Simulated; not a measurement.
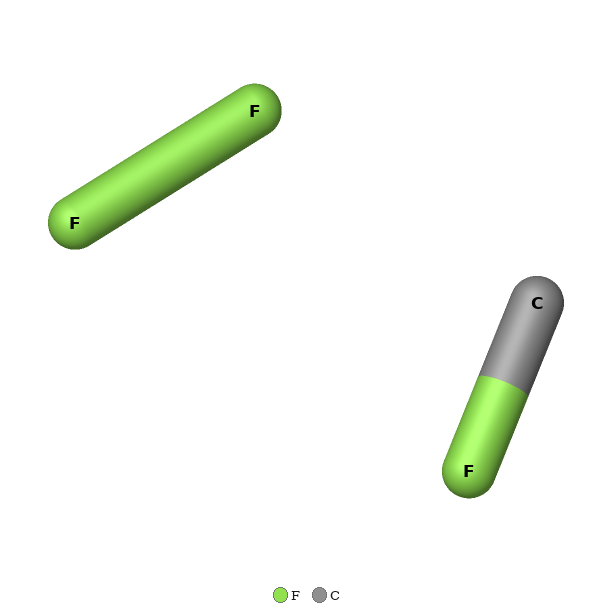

Charge +1, singlet. The geometry was computed by an optimisation with PBE0-D4/def2-TZVP. No frequency run is at hand to confirm it as a minimum. Properties computed with RKS PBE0-D4/def2-TZVPP.

Question: Give the LUMO energy (Kohn–Sham orbital) at this level.

Answer: −11.73 eV.

Question: What is the HOMO energy (Kohn–Sham orbital)?

Answer: −17.87 eV.

Run time: the PBE0-D4/def2-TZVPP run behind this (4 atoms in its input) needed 1 s on 2 threads of Arm Neoverse V1. The host was shared with other jobs. The program was a development build.
